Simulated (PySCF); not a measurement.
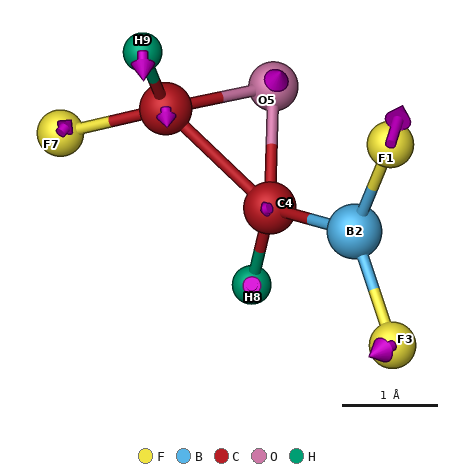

A relaxation of C2H2BF3O. The starting structure is drawn; purple arrows show the displacements, 5 times their true length. The two geometries are superimposed by the best rigid fit.

The picture is a ball-and-stick view, seen from a free direction.

The start comes from GFN2-xTB. Its atoms were then displaced at random by about 0.01 Å.

Method: PySCF, PBE0-D3(BJ)/def2-SVP geometry optimisation, gas phase. 

**Which element moves most?**

Fluorine: up to 0.13 Å, against 0.07 Å for oxygen.

**What did the optimiser do to the structure, and how much energy did it gain?**

An F atom moves most after the best rigid fit: 0.13 Å. Largest moves by element: F 0.13 Å, O 0.07 Å, H 0.07 Å, C 0.05 Å. B stays in place. Near-neighbour distances that change, for instance: C–C 1.514 → 1.474 Å, B–C 1.534 → 1.558 Å, B–F 1.298 → 1.316 Å, C–H 1.087 → 1.097 Å. Among the angles between lasting bonds that change: F–B–C 124.8° → 120.8°, B–C–O 120.2° → 116.4°, F–B–F 114.5° → 118.3°. The energy falls by 0.103 eV in 10 geometry steps.

The PBE0-D3(BJ)/def2-SVP geometry optimisation behind this (9 atoms in its input) needed 46 s of wall time on one thread of Arm Neoverse V1, with a peak memory of 0.44 GiB. The host was shared, so the time is rough.
